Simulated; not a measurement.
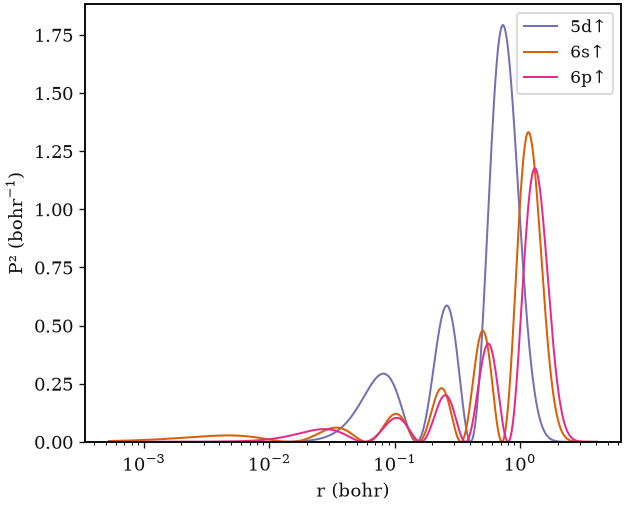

The americium ion Am¹⁴⁺ in the configuration [Xe] 4f14 5d10 6s2 6p1 (high spin). Theory: scalar-relativistic Kohn-Sham, SCAN, spin-polarised, spherical densities, finite nucleus (computed with the in-house radial solver).

The plot shows the radial probability densities P² of 5d up, 6s up and 6p up.

### Describe it and give its main numbers.

5d up: outer maximum at 0.731 bohr, ⟨r⟩ = 0.785 bohr, 2 nodes, eigenvalue −352.5 eV; 6s up: outer maximum at 1.17 bohr, ⟨r⟩ = 1.20 bohr, 5 nodes, eigenvalue −263.0 eV; 6p up: outer maximum at 1.31 bohr, ⟨r⟩ = 1.34 bohr, 4 nodes, eigenvalue −221.5 eV.

Cost: the run behind this needed 0.27 s of wall time on one thread of Arm Neoverse V2. The host was shared with other jobs.
